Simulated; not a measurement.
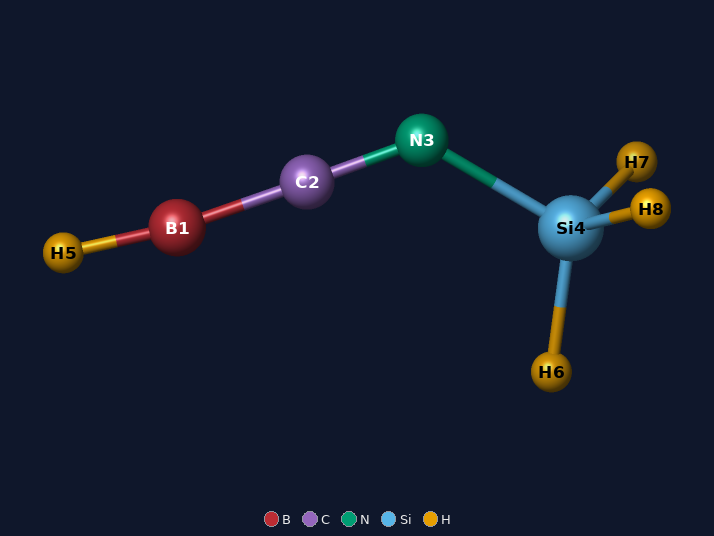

Numbered structure. Computed geometry: PBE-D4/def2-SVP optimisation. No frequency run is at hand to confirm it as a minimum.

Question: What is the geometry at B1?

Answer: B1 has 2 neighbours (C2 at 1.41, H5 at 1.19 Å); the arrangement is linear.

Question: Describe the coordination of atom 4.

Answer: Si4 has 4 neighbours (N3 at 1.79, H6 at 1.51, H7 at 1.50, H8 at 1.50 Å); the arrangement is tetrahedral.

Question: Describe the coordination of atom 2.

Answer: C2 has 2 neighbours (B1 at 1.41, N3 at 1.25 Å); the arrangement is linear.

Question: How are the neighbours of atom 3 arranged?

Answer: N3 has 2 neighbours (C2 at 1.25, Si4 at 1.79 Å); the arrangement is bent.

Cost: the calculation behind this (8 atoms in its input) needed 17 s of wall time on 2 threads of Arm Neoverse V1. The host was shared with other jobs. The program was a development build.
